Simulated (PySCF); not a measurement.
# One shape, several levels: C5H12S (2-methyl-1-butanethiol)

Aim: a comparison of 4 runs (B2PLYP/6-31G*, B3LYP/6-31G*, M06-2X/6-31G*, PBE0/6-31G*) of C5H12S (2-methyl-1-butanethiol). Input form: a Python script.

Program for the calculation: PySCF 2.14.0.

1 further run of the same task is left out (set aside as unsound or not needed).

### 1 The molecule

The species is C5H12S (18 atoms), meant as a singlet with charge 0. SMILES: `CCC(C)CS`. One bond was lengthened or shortened from a relaxed shape.

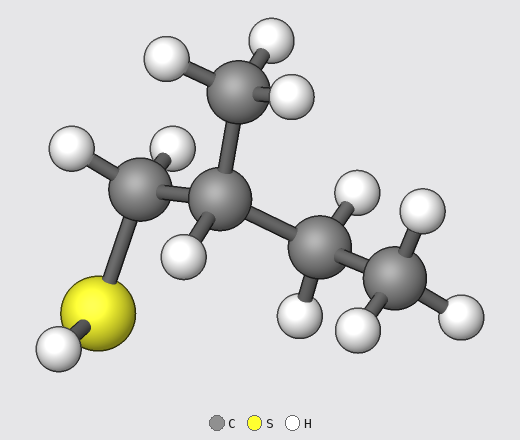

Viewed from a chosen angle; carbon grey, sulfur yellow, hydrogen white.

### 2 The energy at B2PLYP/6-31G(d) (spherical functions) (run 1)

run.py reads:

```python
from pyscf import gto, dft, mp

molecule = gto.Mole()
molecule.atom = '''
C       -1.762101      -1.221419      -0.202277
C       -0.279091      -1.099259       0.125623
C        0.233599       0.343661       0.088923
C       -0.319941       1.174761       1.245213
C        1.759249       0.370741       0.151513
S        2.564469      -0.406139      -1.290837
H       -2.051051      -2.269199      -0.238517
H       -2.374581      -0.728949       0.548743
H       -1.977871      -0.774639      -1.170727
H        0.289479      -1.686229      -0.599627
H       -0.087651      -1.520329       1.115533
H       -0.130300       0.871800      -0.997600
H       -0.037891       0.732731       2.198523
H        0.069339       2.190141       1.208233
H       -1.403691       1.226601       1.194553
H        2.133119       1.392921       0.221333
H        2.120589      -0.195939       1.009653
H        2.061129       0.427801      -2.199327
'''
molecule.max_memory = 1860
molecule.verbose = 3
molecule.basis = '6-31g*'
molecule.build()

mf = dft.RKS(molecule, xc='0.53*HF + 0.47*B88, 0.73*LYP')
mf.grids.level = 5
mf.conv_tol = 1e-10
mf.kernel()
if not mf.converged:
    mf = mf.newton().run(mf.mo_coeff, mf.mo_occ)

pt = mp.MP2(mf, frozen=10).run()
etot = mf.e_tot + 0.27 * pt.e_corr
print('PT2 part  %.8f' % (0.27 * pt.e_corr))
print('E(%s) = %.9f' % ('B2PLYP', etot))
```

Command:

```
$ OMP_NUM_THREADS=1 python run.py
```

The program printed:

```text
converged SCF energy = -595.242071422097
E(RMP2) = -596.193262298011  E_corr = -0.951190875914923
E(SCS-RMP2) = -596.187631686106  E_corr = -0.945560264009387
PT2 part  -0.25682154
E(B2PLYP) = -595.498892959
```

Wall time 65 s (1 thread of Intel Xeon at 2.70GHz, shared host); peak memory 0.63 GiB.

### 3 The energy at B3LYP/6-31G(d) (spherical functions) (run 2)

input.py reads:

```python
from pyscf import gto, dft

mol = gto.M(
    atom='''
C     -1.762101    -1.221419    -0.202277
C     -0.279091    -1.099259     0.125623
C      0.233599     0.343661     0.088923
C     -0.319941     1.174761     1.245213
C      1.759249     0.370741     0.151513
S      2.564469    -0.406139    -1.290837
H     -2.051051    -2.269199    -0.238517
H     -2.374581    -0.728949     0.548743
H     -1.977871    -0.774639    -1.170727
H      0.289479    -1.686229    -0.599627
H     -0.087651    -1.520329     1.115533
H     -0.130300     0.871800    -0.997600
H     -0.037891     0.732731     2.198523
H      0.069339     2.190141     1.208233
H     -1.403691     1.226601     1.194553
H      2.133119     1.392921     0.221333
H      2.120589    -0.195939     1.009653
H      2.061129     0.427801    -2.199327
''',
    max_memory=1860,
    basis='6-31g*',
    verbose=3,
)

calc0 = dft.RKS(mol)
calc0.xc = 'b3lyp'
calc0.grids.level = 5
calc0.conv_tol = 1e-10
calc0.kernel()
if not calc0.converged:
    calc0 = calc0.newton().run(calc0.mo_coeff, calc0.mo_occ)

e_tot = calc0.e_tot
print('E(%s) = %.9f' % ('B3LYP', e_tot))
```

Command:

```
$ OMP_NUM_THREADS=1 python input.py
```

The program printed:

```text
converged SCF energy = -595.93412942249
E(B3LYP) = -595.934129422
```

Wall time 59 s (1 thread of Intel Xeon at 2.70GHz, shared host); peak memory 0.63 GiB.

### 4 A single-point energy at M06-2X/6-31G(d) (spherical functions) (run 3)

job.py reads:

```python
from pyscf import gto, dft

system = gto.Mole()
system.atom = '''
C       -1.762101      -1.221419      -0.202277
C       -0.279091      -1.099259       0.125623
C        0.233599       0.343661       0.088923
C       -0.319941       1.174761       1.245213
C        1.759249       0.370741       0.151513
S        2.564469      -0.406139      -1.290837
H       -2.051051      -2.269199      -0.238517
H       -2.374581      -0.728949       0.548743
H       -1.977871      -0.774639      -1.170727
H        0.289479      -1.686229      -0.599627
H       -0.087651      -1.520329       1.115533
H       -0.130300       0.871800      -0.997600
H       -0.037891       0.732731       2.198523
H        0.069339       2.190141       1.208233
H       -1.403691       1.226601       1.194553
H        2.133119       1.392921       0.221333
H        2.120589      -0.195939       1.009653
H        2.061129       0.427801      -2.199327
'''
system.spin = 0
system.verbose = 3
system.max_memory = 1860
system.basis = '6-31g*'
system.build()

mf = dft.RKS(system, xc='m06-2x')
mf.grids.level = 5
mf.conv_tol = 1e-10
mf.kernel()
if not mf.converged:
    mf = mf.newton().run(mf.mo_coeff, mf.mo_occ)

etot = mf.e_tot
print('E = %.10f Eh' % etot)
```

Command:

```
$ OMP_NUM_THREADS=1 python job.py
```

The program printed:

```text
converged SCF energy = -595.784175724231
E = -595.7841757242 Eh
```

It took 1.8 min on 1 thread of Intel Xeon at 2.70GHz, shared host; peak memory 0.69 GiB.

### 5 A single-point energy at PBE0/6-31G(d) (spherical functions) (run 4)

calc.py reads:

```python
from pyscf import gto, dft

mol = gto.M(
    atom='''
C   -1.762101  -1.221419  -0.202277
C   -0.279091  -1.099259   0.125623
C    0.233599   0.343661   0.088923
C   -0.319941   1.174761   1.245213
C    1.759249   0.370741   0.151513
S    2.564469  -0.406139  -1.290837
H   -2.051051  -2.269199  -0.238517
H   -2.374581  -0.728949   0.548743
H   -1.977871  -0.774639  -1.170727
H    0.289479  -1.686229  -0.599627
H   -0.087651  -1.520329   1.115533
H   -0.130300   0.871800  -0.997600
H   -0.037891   0.732731   2.198523
H    0.069339   2.190141   1.208233
H   -1.403691   1.226601   1.194553
H    2.133119   1.392921   0.221333
H    2.120589  -0.195939   1.009653
H    2.061129   0.427801  -2.199327
''',
    spin=0,
    basis='6-31g*',
    verbose=4,
    max_memory=1860,
)

mf = dft.RKS(mol, xc='pbe0')
mf.grids.level = 5
mf.conv_tol = 1e-10
mf.kernel()
if not mf.converged:
    mf = mf.newton().run(mf.mo_coeff, mf.mo_occ)

e_final = mf.e_tot
print('Final energy', e_final)
```

Command:

```
$ OMP_NUM_THREADS=1 python calc.py
```

The program printed:

```text
PySCF version 2.14.0

[... 85 lines left out ...]
converged SCF energy = -595.529904695968
Final energy -595.5299046959681
```

It took 62 s on 1 thread of Intel Xeon at 2.70GHz, shared host; peak memory 0.63 GiB.

### 6 The series

| run | level | frozen core orbitals | energy (Eh) | dipole moment (D) | HOMO energy (eV) | LUMO energy (eV) | wall time |
| --- | --- | --- | --- | --- | --- | --- | --- |
| 1 | B2PLYP/6-31G* (spherical functions) | 10 | -595.498893 | 1.78 | -7.64 | 2.50 | 65 s |
| 2 | B3LYP/6-31G* (spherical functions) | – | -595.934129 | 1.76 | -6.30 | 0.86 | 59 s |
| 3 | M06-2X/6-31G* (spherical functions) | – | -595.784176 | 1.76 | -7.78 | 1.98 | 1.8 min |
| 4 | PBE0/6-31G* (spherical functions) | – | -595.529905 | 1.82 | -6.58 | 1.09 | 62 s |

### 7 Outcome

| quantity | value |
| --- | --- |
| run 4: total energy | -595.52990 Eh |
| run 4: dipole moment | 1.82 D |
| run 4: HOMO energy | -6.58 eV |
| run 4: LUMO energy | 1.09 eV |
| run 4: HOMO–LUMO gap | 7.67 eV |

In words: The dipole moment (its size) runs from 1.76 D (B3LYP/6-31G*) to 1.82 D (PBE0/6-31G*). The HOMO–LUMO gap runs from 7.16 eV (B3LYP/6-31G*) to 10.14 eV (B2PLYP/6-31G*). A double hybrid's value is that of its SCF part. Totals of different functionals can't be ranked against each other. All runs together took 4.9 min, the longest 1.8 min.
